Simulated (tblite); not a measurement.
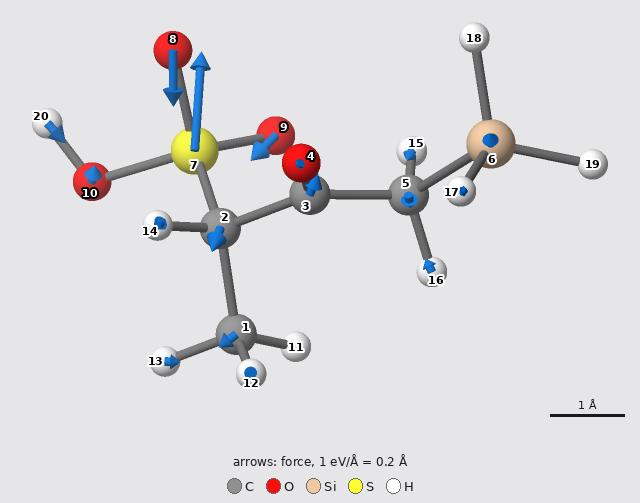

Starting geometry of C4H10O4SSi with the computed forces as blue arrows. Style: ball-and-stick. Shown at a tilt.

Method: GFN2-xTB geometry optimisation, gas phase (tblite 0.8.0). 

Is this structure relaxed? If not, where do the atoms go?

It isn't relaxed: the largest force vector, on S7, is 7.06 eV/Å. The final displacements have little in common with the starting forces (cosine between the two patterns 0.05). After 245 geometry steps the energy has fallen by 1.390 eV. The atom that moves furthest after the best rigid fit is H17 (2.35 Å). Largest moves by element: H 2.35 Å, O 1.29 Å, Si 1.17 Å, C 0.80 Å, S 0.72 Å. Among the contacts that change: O4–Si6 2.644 → 3.358 Å, S7–O8 1.529 → 1.435 Å, S7–O10 1.690 → 1.616 Å, C5–Si6 1.879 → 1.946 Å. Among the angles between lasting bonds that change: O8–S7–O9 106.1° → 118.5°, C2–S7–O10 113.2° → 101.4°, C1–C2–C3 106.9° → 115.5°. Among other motions, groups turn about C3–C5 by about 75°, C5–Si6 by about 25°, C2–S7 by about 20°. Cost: 8.2 s on 1 thread of Intel(R) Xeon(R) Processor @ 2.50GHz, on a shared host.
